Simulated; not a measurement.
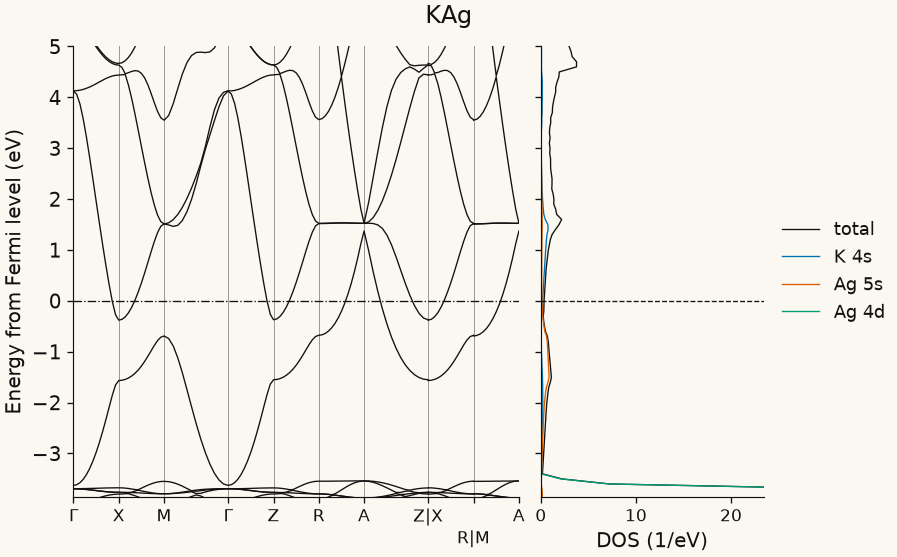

Band structure and density of states. Energies are counted from the Fermi level. The partial curves are projected on Löwdin-orthogonalised atomic shells; they sum to less than the total at higher energies, where shells without a projector contribute.

System: KAg, space group P4/mmm, 2 atoms in the cell.

```xyz
2
Lattice="4.1310 0.0000 0.0000 0.0000 4.1310 0.0000 0.0000 0.0000 4.1201" Properties=species:S:1:pos:R:3 pbc="T T T"
K     2.0655    2.0655    2.0601
Ag    0.0000    0.0000    0.0000
```

Method: DFT PBE, scalar-relativistic, plane waves, PAW, no spin polarisation, 14×14×14 k mesh, 420 eV cutoff.

Metal, semiconductor or insulator?

Answer. A metal: 2 bands cross the Fermi level along this path.

Which states dominate at the Fermi level?

Answer. By projected weight, the states within 0.3 eV of the Fermi level are K 4s (50 %) and Ag 5s (45 %).

On which lines of the path do bands cross the Fermi level?

Answer. Bands cross the Fermi level on Γ–X, X–M, Γ–Z, Z–R, R–A, A–Z, X–R and M–A, and not on M–Γ.

The structure is an invented one, so it need not be a known or stable phase. The starting guess was a poor one.

The PBE single point behind this (2 atoms in its input) needed 47 s (wall time) on one thread of Arm Neoverse V1, with a peak memory of 0.63 GiB. The command was `dft run input.yaml --threads 1 --pin off --max-ram 2048MiB --backend cpu --events-out ev --progress --plain --runs-dir out`. The host was shared, so the time is rough. The program was a development build.
